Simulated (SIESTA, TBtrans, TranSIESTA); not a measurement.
# Green-function transport: 1,3-propanediamine between two Cu chains, part 2 of 4

Aim: the current through 1,3-propanediamine between two Cu chains as the bias grows, with the potential solved under bias. The current runs along the third cell vector; the first and last atoms are layers of the leads.

SIESTA 5.4.2, TranSIESTA 5.4.2 and TBtrans 5.4.2; PBEsol, numerical atomic orbitals (SZP), PseudoDojo norm-conserving files converted to PSML; Green functions with half-infinite leads (the session's first sound run).

So far. Step 2 (Bulk run of the lead): SIESTA lists orbital radii in bohr. The longest on the lead's atoms, 6.25 bohr, is 3.31 Å, so two such orbitals overlap up to 6.62 Å; the nearest atoms of layers two apart are 11.50 Å apart. The projectors of the pseudopotentials let the Hamiltonian reach a little farther than the overlap.

In doubt: a PseudoDojo file used here is known to give poor structures and forces, which bears on pressures, cells, forces and phonons.

### 3. Self-consistent junction, 0 V

This step: PBEsol, numerical atomic orbitals (SZP), PseudoDojo norm-conserving files converted to PSML; open system by non-equilibrium Green functions (TranSIESTA 5.4.2).

Now the junction itself. A periodic cycle gives a start, then the density is found from Green functions with open boundaries, summed on a complex contour that starts below the deepest valence shell.

DEV.fdf reads:

```
SystemLabel DEV
NumberOfAtoms 27
NumberOfSpecies 4
%block ChemicalSpeciesLabel
  1 29 Cu
  2 1 H
  3 7 N
  4 6 C
%endblock ChemicalSpeciesLabel
LatticeConstant 1.0 Ang
%block LatticeVectors
  9.435306 0.000000 0.000000
  0.000000 9.000000 0.000000
  0.000000 0.000000 33.863172
%endblock LatticeVectors
AtomicCoordinatesFormat Ang
%block AtomicCoordinatesAndAtomicSpecies
  4.717653 4.500000 1.150000 1
  4.717653 4.500000 3.450000 1
  4.717653 4.500000 5.750000 1
  4.717653 4.500000 8.050000 1
  4.717653 4.500000 10.350000 1
  4.717653 4.500000 12.650000 1
  3.338071 3.685817 14.463785 2
  3.338067 5.314173 14.463787 2
  3.951644 4.499997 14.464974 3
  5.419219 3.617738 15.660391 2
  5.419215 5.382258 15.660393 2
  4.770064 4.499997 15.673171 4
  3.250003 3.616951 16.931585 2
  3.250000 5.383034 16.931586 2
  3.902105 4.499994 16.931586 4
  4.770065 4.499995 18.190001 4
  5.419217 5.382256 18.202779 2
  5.419218 3.617736 18.202782 2
  3.951644 4.499997 19.398199 3
  3.338069 5.314175 19.399384 2
  3.338069 3.685819 19.399387 2
  4.717653 4.500000 21.213172 1
  4.717653 4.500000 23.513172 1
  4.717653 4.500000 25.813172 1
  4.717653 4.500000 28.113172 1
  4.717653 4.500000 30.413172 1
  4.717653 4.500000 32.713172 1
%endblock AtomicCoordinatesAndAtomicSpecies
XC.Functional GGA
XC.Authors PBEsol
PAO.BasisSize SZP
PAO.EnergyShift 0.01 Ry
PAO.SplitNorm 0.15
Mesh.Cutoff 300 Ry
ElectronicTemperature 300 K
Spin non-polarized
MaxSCFIterations 200
SCF.MustConverge true
SCF.DM.Tolerance 0.002
SCF.H.Tolerance 0.03 eV
TS.SCF.DM.Tolerance 0.0001
TS.SCF.H.Tolerance 2.205e-04 Ry
SCF.Mixer.Method Pulay
SCF.Mixer.Weight 0.1
SCF.Mixer.History 10
WriteMullikenPop 1
%block kgrid.MonkhorstPack
  1 0 0 0.0
  0 1 0 0.0
  0 0 5 0.0
%endblock kgrid.MonkhorstPack
%block TS.Elecs
  Left
  Right
%endblock TS.Elecs
%block TS.Elec.Left
  HS ELEC.TSHS
  DM-init bulk
  chemical-potential Left
  semi-inf-direction -A3
  electrode-position 1
  bulk true
  Eta 0.0001 eV
  Out-of-core true
  tbt.Out-of-core false
%endblock TS.Elec.Left
%block TS.Elec.Right
  HS ELEC.TSHS
  DM-init bulk
  chemical-potential Right
  semi-inf-direction +A3
  electrode-position end -1
  bulk true
  Eta 0.0001 eV
  Out-of-core true
  tbt.Out-of-core false
%endblock TS.Elec.Right
%block TS.ChemPots
  Left
  Right
%endblock TS.ChemPots
%block TS.ChemPot.Left
  mu V/2
  contour.eq
    begin
      C-Left
      T-Left
    end
%endblock TS.ChemPot.Left
%block TS.Contour.C-Left
  part circle
  from -130.0 eV + V/2 to -10 kT + V/2
  points 40
  method g-legendre
%endblock TS.Contour.C-Left
%block TS.Contour.T-Left
  part tail
  from prev to inf
  points 10
  method g-fermi
%endblock TS.Contour.T-Left
%block TS.ChemPot.Right
  mu -V/2
  contour.eq
    begin
      C-Right
      T-Right
    end
%endblock TS.ChemPot.Right
%block TS.Contour.C-Right
  part circle
  from -130.0 eV - V/2 to -10 kT - V/2
  points 40
  method g-legendre
%endblock TS.Contour.C-Right
%block TS.Contour.T-Right
  part tail
  from prev to inf
  points 10
  method g-fermi
%endblock TS.Contour.T-Right
TS.Elecs.Neglect.Principal true
TS.Contours.Eq.Pole 2.5 eV
%block TS.Contours.nEq
  neq
%endblock TS.Contours.nEq
%block TS.Contour.nEq.neq
  part line
  from -|V|/2 - 5 kT to |V|/2 + 5 kT
  delta 0.02 eV
  method mid-rule
%endblock TS.Contour.nEq.neq
SaveElectrostaticPotential true
DM.UseSaveDM true
SolutionMethod transiesta
TS.Voltage 0 eV
TS.SCF.dQ.Converge false
TS.Contours.nEq.Eta 0.005 eV
```

Command:

```sh
$ OMP_NUM_THREADS=1 mpirun -n 2 siesta DEV.fdf > main.scf0.out
```

The program printed:

```text
[set-up: chosen lines alone; mixer, timer, moment and ruler lines and repeats of a warning are left out throughout]
                           *  WELCOME TO SIESTA  *
reinit: Reading from file DEV.fdf
reinit: System Label: DEV
Semicore shell(s) with  8 electrons included in the valence for Cu
# WARNING: This information might be incomplete!
siesta: System type = chain
initatomlists: Number of atoms, orbitals, and projectors:     27   241   306
redata: Spin configuration                          = none
redata: Mesh Cutoff                                 =   300.0000 Ry
redata: Max. number of SCF Iter                     =      200
Total number of electrons:   260.000000
siesta: k-grid: Number of k-points = 3
ts: Voltage                                         =    0.0000 Volts
ts: Electronic temperature                          =  300.000000 K
ts: Solution method                                 =    BTD
ts:           >> Electrodes <<
ts: >> Left
ts:   Semi-infinite direction for electrode         = negative wrt. E3
ts:   Chemical shift                                =    0.000000 eV
ts:   Electronic temperature                        =  300.000000 K
ts:   Bulk H, S in electrode region                 =    T
ts: >> Right
ts:   Semi-infinite direction for electrode         = positive wrt. E3
ts:   Chemical shift                                =    0.000000 eV
ts:   Electronic temperature                        =  300.000000 K
ts:   Bulk H, S in electrode region                 =    T
ts:            >> Residual contour <<
ts:    Number of poles                              =   16
ts:          >> Equilibrium contour <<
 Left principal cell is perfect!
 Right principal cell is perfect!
Attempting to read DM, EDM from TSDE file... Failed...
Attempting to read DM from file... Failed...
transiesta: Initialization run using siesta
InitMesh: MESH = 100 x 96 x 360 = 3456000
InitMesh: Mesh cutoff (required, used) =   300.000   310.449 Ry
[...]
iscf     Eharris(eV)        E_KS(eV)     FreeEng(eV)     dDmax    Ef(eV) dHmax(eV)
   scf:    1   -57922.063541   -61325.409906   -61325.720891  1.164908  2.069575151.049829
   scf:    2   -47068.868178   -58341.134589   -58341.217845  1.760437  3.515980454.149582
   scf:    3   -63044.040487   -62990.882284   -62990.989388  1.991947 -2.877678  9.382302
   scf:    4   -62943.986791   -62983.764612   -62983.801396  0.290045 -2.536052 25.547804
   scf:    5   -62980.584568   -62983.543553   -62983.595664  0.181138 -2.691786 25.907057
   scf:    6   -62996.603715   -62997.026128   -62997.146080  0.156246 -2.741302  9.472738
   scf:    7   -62945.976743   -62978.374417   -62978.520444  0.223165 -2.681292 30.754266
   scf:    8   -62982.340574   -62995.411765   -62995.512172  0.226558 -2.687751  9.306876
   scf:    9   -62995.030117   -62995.993339   -62996.093823  0.069465 -2.682989  9.312920
   scf:   10   -62995.055194   -62996.703466   -62996.808232  0.093875 -2.673892  8.389920
   scf:   11   -62996.687616   -62996.695552   -62996.800303  0.000292 -2.674163  8.420554
   scf:   12   -62995.266303   -62996.117053   -62996.219885  0.026221 -2.717625 11.076068
   scf:   13   -62927.911960   -62971.581222   -62971.695912  0.311305 -3.022954 28.470213
   scf:   14   -62996.973822   -62985.393639   -62985.502444  0.084713 -3.078267 20.309150
   scf:   15   -62993.775903   -62998.499043   -62998.612621  0.285226 -3.001584  6.671807
   scf:   16   -62999.289633   -62998.935786   -62999.049860  0.025254 -3.011097  7.072806
   scf:   17   -62996.792204   -62998.265711   -62998.390282  0.100943 -3.001492 10.185742
   scf:   18   -62990.973855   -62998.693477   -62998.721774  0.182731 -3.126921  9.248136
   scf:   19   -63001.337619   -63000.293142   -63000.343103  0.068591 -3.094731  4.966147
   scf:   20   -63001.277299   -63000.918630   -63001.002226  0.041256 -3.033868  3.259303
   scf:   21   -63001.198838   -63001.096216   -63001.185626  0.023536 -3.032686  1.858637
   scf:   22   -63001.055257   -63001.122976   -63001.219838  0.024341 -3.036457  1.513820
   scf:   23   -63001.152207   -63001.143989   -63001.244708  0.006946 -3.027383  1.121406
   scf:   24   -63001.140250   -63001.156344   -63001.250997  0.010429 -3.038143  1.548579
[... further lines left out ...]
ts-q:   107.336    75.638     0.420    75.638     0.419 -0.186E+00
ts-scf:    5   -74770.138775   -74770.200852   -74770.200852  0.010140 -3.050874  0.289155
ts-q:   107.264    75.638     0.422    75.638     0.422 -0.254E+00
ts-scf:    6   -74769.790983   -74770.043675   -74770.043675  0.027355 -3.050874  1.312403
ts-q:   107.338    75.638     0.423    75.638     0.423 -0.178E+00
ts-scf:    7   -74770.527736   -74770.265214   -74770.265214  0.022186 -3.050874  0.150351
ts-q:   107.387    75.638     0.421    75.638     0.422 -0.132E+00
ts-scf:    8   -74770.361617   -74770.300461   -74770.300461  0.013304 -3.050874  0.468889
ts-q:   107.374    75.638     0.421    75.638     0.421 -0.145E+00
ts-scf:    9   -74770.231943   -74770.271516   -74770.271516  0.003727 -3.050874  0.313232
ts-q:   107.325    75.638     0.422    75.638     0.422 -0.194E+00
ts-scf:   10   -74770.035452   -74770.179668   -74770.179668  0.013245 -3.050874  0.374843
ts-q:   107.335    75.638     0.421    75.638     0.421 -0.184E+00
ts-scf:   11   -74770.232106   -74770.201832   -74770.201832  0.003401 -3.050874  0.211882
ts-q:   107.347    75.638     0.421    75.638     0.421 -0.172E+00
ts-scf:   12   -74770.267937   -74770.230034   -74770.230034  0.003679 -3.050874  0.070171
ts-q:   107.353    75.638     0.421    75.638     0.421 -0.167E+00
ts-scf:   13   -74770.253534   -74770.239803   -74770.239803  0.001673 -3.050874  0.023275
ts-q:   107.352    75.638     0.421    75.638     0.421 -0.167E+00
ts-scf:   14   -74770.239411   -74770.239644   -74770.239644  0.000172 -3.050874  0.021356
ts-q:   107.351    75.638     0.421    75.638     0.421 -0.168E+00
ts-scf:   15   -74770.232477   -74770.236700   -74770.236700  0.000451 -3.050874  0.002605
ts-q:   107.351    75.638     0.421    75.638     0.421 -0.168E+00
ts-scf:   16   -74770.237554   -74770.237055   -74770.237055  0.000061 -3.050874  0.000489
SCF Convergence by DM+H criterion
max |DM_out - DM_in|         :     0.0000612991
max |H_out - H_in|      (eV) :     0.0004888126
     Q(TS) - Q(dev)          :    -0.1681943696
SCF cycle converged after 16 iterations
[...]
siesta: E_KS(eV) =           -63002.5747
[...]
Max    2.906696    constrained
[...]
Max    2.906696    constrained
[...]
transiesta: Charge distribution, target =    260.00000
Total charge                  [Q]  :    259.83181
Device                        [D]  :    107.35106
Left                          [E1] :    75.63793
Left                 / device [C1] :     0.42140
Right                         [E2] :    75.63793
Right                / device [C2] :     0.42141
Other                         [O]  :      0.36207
Excess charge                [dQ]  : -1.68194E-01
[...]
siesta: Final energy (eV):
siesta:  Band Struct. =   -8853.414878
siesta:       Kinetic =   29453.956125
siesta:       Hartree =   55550.747118
siesta:         Edftu =       0.000000
siesta:       Eso     =       0.000000
siesta:    Ext. field =       0.000000
siesta:         Exch. =   -7542.730620
siesta:         Corr. =    -443.971434
siesta:     Bulk bias =       0.000000
siesta:   Exch.-corr. =   -7986.702054
siesta:  Ion-electron = -141068.966925
siesta:       Ion-ion =    1048.391049
siesta:       Ekinion =       0.000000
siesta: D3 dispersion =       0.000000
siesta:         Total =  -63002.574686
ts:         E-dN  =       0.000000
ts:     Band Stru =   -3285.798743
ts:       Kinetic =   10377.521125
ts:      Ion-elec = -133760.194293
ts:         Total =  -74770.237055
siesta:         Fermi =      -3.050874
siesta: Atomic forces (eV/Ang):
siesta:      1   -0.000022   -0.000000    0.030400
siesta:      2   -0.000093   -0.000000    0.031364
siesta:      3   -0.013020   -0.000000    0.535355
siesta:      4    0.105779    0.000000   -0.368376
siesta:      5   -0.134961   -0.000001   -0.235675
siesta:      6   -0.339171   -0.000001   -0.680402
siesta:      7   -1.498997   -2.003755   -0.028911
siesta:      8   -1.499030    2.003778   -0.028902
siesta:      9    2.906654   -0.000026   -1.925631
siesta:     10    1.268321   -1.737472   -0.075017
siesta:     11    1.268333    1.737502   -0.075010
siesta:     12   -2.023447   -0.000028    0.831998
siesta:     13   -1.186700   -1.711924    0.000002
siesta:     14   -1.186721    1.711940    0.000008
siesta:     15    2.296064   -0.000020    0.000012
siesta:     16   -2.023509    0.000038   -0.831977
siesta:     17    1.268319    1.737476    0.075016
siesta:     18    1.268342   -1.737507    0.075020
siesta:     19    2.906696    0.000002    1.925585
siesta:     20   -1.499017    2.003760    0.028899
siesta:     21   -1.499017   -2.003761    0.028906
siesta:     22   -0.339172   -0.000002    0.680355
siesta:     23   -0.134961   -0.000001    0.235673
siesta:     24    0.105779    0.000000    0.368386
siesta:     25   -0.013020   -0.000000   -0.535346
siesta:     26   -0.000093   -0.000000   -0.031348
siesta:     27   -0.000022   -0.000000   -0.030386
siesta: ----------------------------------------
siesta:    Tot    0.003316    0.000000    0.000001
[...]
WARNING: BASIS_ENTHALPY and BASIS_HARRIS_ENTHALPY files are deprecated. They will be removed in future releases.
[...]
Mulliken Atomic Populations:
Atom #   charge [q] valence [e]  Species
     1    -0.000000   19.000000  Cu
     2     0.000000   19.000000  Cu
     3    -0.003587   19.003587  Cu
     4    -0.026081   19.026081  Cu
     5    -0.158384   19.158384  Cu
     6     0.231353   18.768647  Cu
     7     0.244666    0.755334  H
     8     0.244666    0.755334  H
     9    -0.538592    5.538592  N
    10     0.185480    0.814520  H
    11     0.185480    0.814520  H
    12    -0.285250    4.285250  C
    13     0.165483    0.834517  H
    14     0.165483    0.834517  H
    15    -0.322264    4.322264  C
    16    -0.285250    4.285250  C
    17     0.185480    0.814520  H
    18     0.185480    0.814520  H
    19    -0.538592    5.538592  N
    20     0.244666    0.755334  H
    21     0.244666    0.755334  H
    22     0.231353   18.768647  Cu
    23    -0.158393   19.158393  Cu
    24    -0.026083   19.026083  Cu
    25    -0.003587   19.003587  Cu
    26    -0.000000   19.000000  Cu
    27     0.000000   19.000000  Cu
--------------------
 Total     0.168194
[...]
dhscf: Vacuum level (max, mean) =    0.031210   -0.669612 eV
[...]
Job completed
Job completed
```

It took 61 s on 2 MPI ranks of Arm Neoverse V2, shared host; peak memory 0.84 GiB.

Numbers from this step:

| Item | Value |
| --- | --- |
| orbitals | 241 |
| excess charge of the open region | -0.168 e |

The open region is not held to a fixed charge; it ends 0.17 electron under neutrality, which is much: levels can be shifted. The largest force on an atom between the electrode layers and over 3 Å from them is 3.5 eV/Å, so this geometry lies far from its minimum at this level.

### 4. T(E) at 0 V

This step: PBEsol, numerical atomic orbitals (SZP), PseudoDojo norm-conserving files converted to PSML; open system by non-equilibrium Green functions (TBtrans 5.4.2).

T(E) comes from the Green function of the saved Hamiltonian with both leads attached, energy by energy.

TBT.fdf reads:

```
TS.Voltage 0 eV
%block TBT.k
  1 0 0 0.0
  0 1 0 0.0
  0 0 1 0.0
%endblock TBT.k
%block TBT.Contour.line
  from -2.0125 eV to 2.0125 eV
  delta 0.025 eV
  method mid-rule
%endblock TBT.Contour.line
TBT.T.Bulk true
TBT.DOS.Gf true
TBT.T.Eig 3
TBT.Elecs.Eta 0.0001 eV
TBT.DOS.A true
TBT.Current.Orb true
%include DEV.fdf
```

Command:

```sh
$ OMP_NUM_THREADS=1 mpirun -n 2 tbtrans TBT.fdf > main.tbt0.out
```

The program printed:

```text
[set-up: chosen lines alone; mixer, timer, moment and ruler lines and repeats of a warning are left out throughout]
                           *  WELCOME TO TBtrans  *
reinit: Reading from file TBT.fdf
reinit: System Label: DEV
tbt: Number of transport k-points = 1
tbt: Electronic temperature (reference)             =  300.0000 K
tbt: No applied bias
tbt:           >> Electrodes <<
tbt: >> Left
tbt:   Chemical shift                               =    0.000000 eV
tbt:   Electronic temperature                       =  300.000000 K
tbt:   Electrode self-energy imaginary Eta          =  0.1000E-03 eV
tbt: >> Right
tbt:   Chemical shift                               =    0.000000 eV
tbt:   Electronic temperature                       =  300.000000 K
tbt:   Electrode self-energy imaginary Eta          =  0.1000E-03 eV
ts:              >> TBtrans contour <<
 Left principal cell is perfect!
 Right principal cell is perfect!
Region (19): [A]-device
  [ 5 -- 23 ]
  [ 1 -- 4 ]
  [ 5 -- 6 ]
  [ 24 -- 27 ]
  [ 22 -- 23 ]
Region (4): [TRI] device region
tbt: [memory] sum of electrode and sparse: 948.363 kB
tbt: Estimated file size of DEV.TBT.nc: 8.060 MB
[...]
Currents (ensure entire Fermi function window):
Left -> Right, V [V] / I [A]:  0.00000     V /  0.00000     A
Left -> Right, V [V] / P [W]:  0.00000     V /  0.00000     W
```

Elapsed: 2 s, on 2 MPI ranks; peak memory 0.22 GiB.

Numbers from this step:

```
transmission at the Fermi level : 0.01058
open channels of the lead       : 0.9995
conductance                     : 0.01047 G₀
thermopower                     : 27.16 μV/K
```

One spin. Transmission against energy, zero at the Fermi level:

```tsv
energy (eV)	transmission
-2.0000	1.3e-5
-1.7500	8.7e-7
-1.6500	0.425
-1.5000	0.0350
-1.2500	0.0125
-1.0500	0.0632
-1.0000	0.00207
-0.7500	0.00773
-0.5000	0.00928
-0.2500	0.0114
0.0000	0.0106
0.2500	0.00337
0.5000	0.00169
0.7500	7.6e-4
1.0000	1.5e-4
1.2500	9.0e-5
1.5000	0.00241
1.7500	0.0221
2.0000	0.344
```

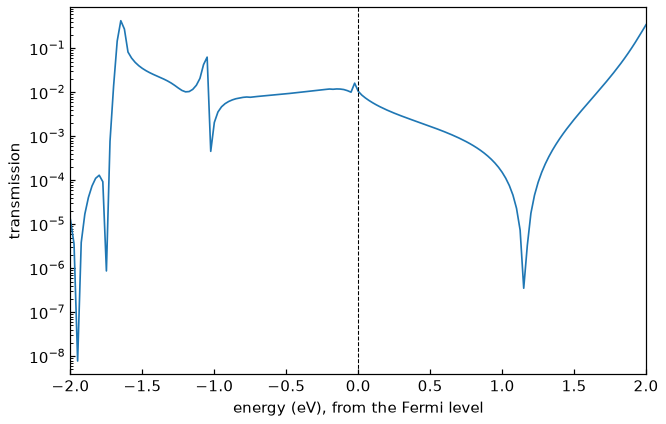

Transmission against energy.

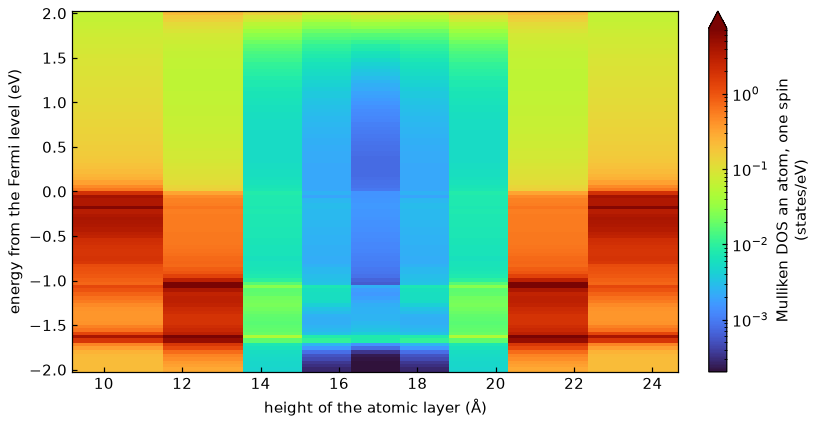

Mulliken DOS an atom, one spin over height of the atomic layer and energy from the Fermi level.

One spin. The open channels of the lead by energy, zero at the Fermi level:

```tsv
energy (eV)	open channels of the lead
-2.000	1.000
-1.800	1.000
-1.600	2.97
-1.400	3.00
-1.200	3.00
-1.000	3.00
-0.800	4.99
-0.600	4.00
-0.400	5.98
-0.200	4.00
0.000	1.000
0.200	1.000
0.400	1.000
0.600	1.000
0.800	1.000
1.000	1.000
1.200	1.000
1.400	1.000
1.600	1.000
1.800	1.000
2.000	1.000
```

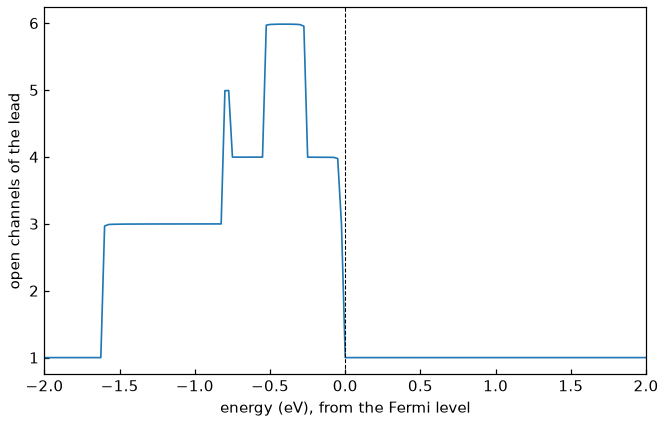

Open channels of the lead, plotted against energy.

Table of eigenchannel transmission by energy, zero at the Fermi level:

```tsv
energy (eV)	channel 1	channel 2	channel 3
-2.000	1.3e-5	2.0e-13	1.0e-15
-1.500	0.0348	2.0e-4	2.7e-7
-1.000	0.00205	1.5e-5	2.6e-6
-0.500	0.00892	2.9e-4	6.1e-5
0.000	0.0106	1.7e-9	1.4e-10
0.500	0.00169	9.8e-13	1.1e-14
1.000	1.5e-4	8.7e-12	3.7e-15
1.500	0.00241	7.2e-12	1.1e-14
2.000	0.344	7.5e-11	2.9e-13
```

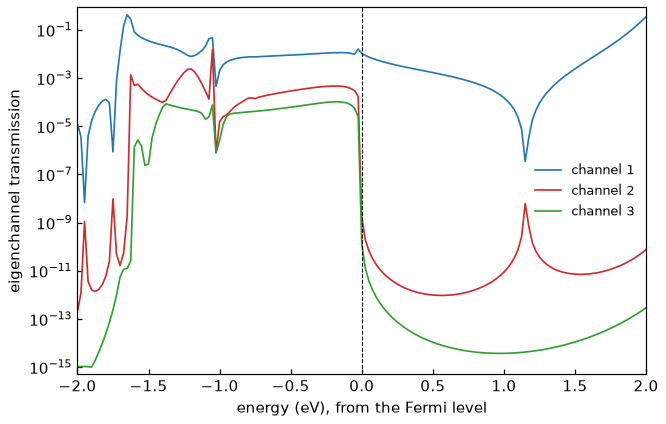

Eigenchannel transmission against energy.

The conductance is 0.0105 G0. By hand: With G0 = 2e²/h = 77.48 µS, G = 0.0105 × 77.48 µS = 0.811 µS, a resistance of 1.23 MΩ.

[end of part 2 of 4]

[Logs are printed without paths, hosts, clocks, repeated set-up lines and the standing remarks that a program may print on its own settings, such as how far it seeks lower states.]

[Hosts, paths, dates, database ids (printed as entryN), source tags and the programs' standing remarks are cut or masked in the printed files.]

[The hand estimate by Mott's formula is printed only where it lies within 25 % of the full integral.]
